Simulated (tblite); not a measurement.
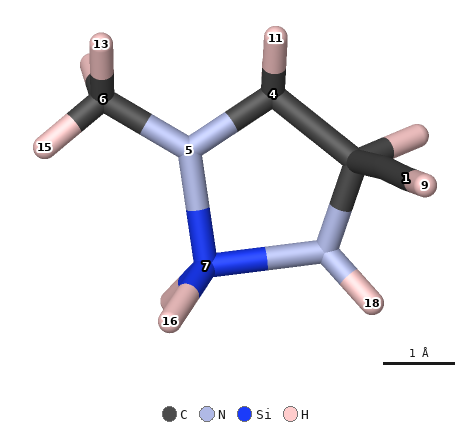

The structure (stick view, seen at a tilt; atoms are numbered from 1 in the order of the input). Bond lengths as drawn: C–C 1.20 to 1.54 Å, C–H 1.05 to 1.10 Å, C–N 1.43 to 1.45 Å, H–N 1.01 Å, H–Si 1.47 Å and N–Si 1.72 Å.

Run report: C₅H₁₀N₂Si, relaxed scan

C₅H₁₀N₂Si, computed with GFN2-xTB relaxed scan under a harmonic restraint, gas phase (tblite 0.8.0).

## The input
```
{"job": {"xc": "GFN2-xTB", "basis": "xTB", "coordinate": [["t", [6, 3, 5, 4], 0.3333333333333333], ["t", [3, 5, 6, 4], 0.3333333333333333], ["t", [5, 6, 3, 4], 0.3333333333333333]], "kind": "drive"}, "charge": 0, "multiplicity": 1}
C     -2.914533    -0.015493     1.160826
C     -2.022399    -0.530716     0.551279
C     -0.955922    -1.100488    -0.259423
C      0.408794    -0.892279     0.412501
N      0.891026     0.397504    -0.013737
C      2.138027     0.809698     0.556831
Si     0.243351     0.868082    -1.532698
N     -0.857361    -0.456349    -1.557827
H     -3.689348     0.419482     1.719180
H     -1.156519    -2.174304    -0.392673
H      0.311758    -0.917569     1.504785
H      1.099908    -1.694819     0.111774
H      2.058430     0.859860     1.647927
H      2.955696     0.119469     0.307637
H      2.391642     1.796437     0.177432
H     -0.267281     2.235218    -1.390486
H      1.084151     0.718902    -2.726573
H     -1.728181    -0.436318    -2.061695
```

The first line tells a small driver script what to run in tblite; the rest is the geometry in Å.

Hardware: 1 CPU thread, shared host.

Launch command:
```bash
OMP_NUM_THREADS=1 python <driver script> task.json out
```

## What the program printed
```
point  coordinate     E/eV
  0     11.400     -635.50008
  1      7.700     -635.49422
  2      4.000     -635.48642
  3      0.300     -635.48222
  4     -3.400     -635.47458
  5     -7.100     -635.46615
  6    -10.900     -635.46118
  7    -14.500     -635.45114
```

## Summary

| quantity | value |
| --- | --- |
| outcome | converged |
| wall time | 1.2 s |
| peak memory | 0.19 GiB |

Hardware used: one thread of Intel Xeon Platinum 8581C. The machine was shared with other jobs.
